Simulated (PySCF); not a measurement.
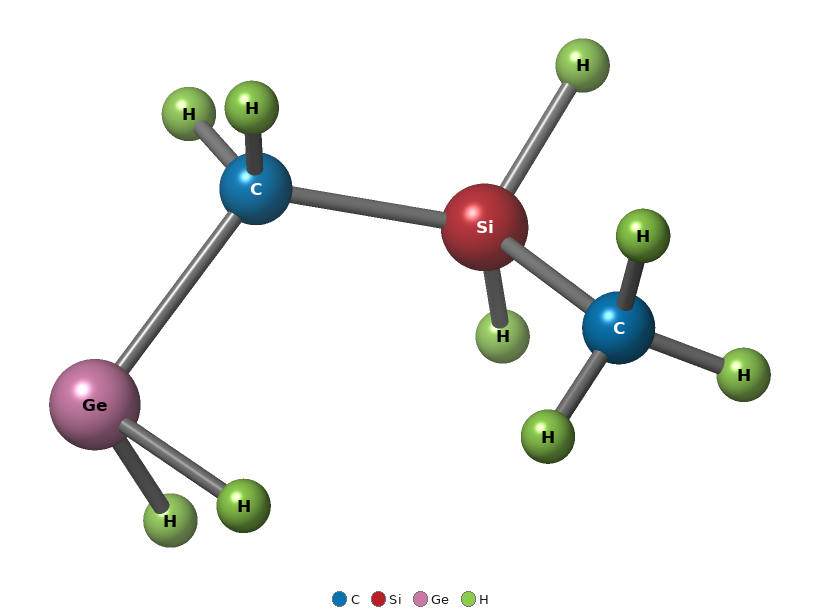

State: charge −1, singlet. Computed geometry: GFN2-xTB optimisation. No frequency run is at hand to confirm it as a minimum. Method: PBE0/pcSseg-1, gas phase (PySCF 2.14.0).

What does the calculation give?

The species is C2H9GeSi(-) (`C[SiH2][CH2][GeH2-]`).
- HOMO energy (Kohn–Sham orbital): −0.49 eV

The geometry is semi-empirical. Around Ge, Si such bond lengths and angles can be off by a tenth of an ångström or more and by several degrees, and values that hang on the shape move with them.

The PBE0/pcSseg-1 NMR shielding run behind this (13 atoms in its input) took 13 s of wall time on one thread of Arm Neoverse V2, with a peak memory of 0.66 GiB. The host was shared with other jobs, which can slow a run.
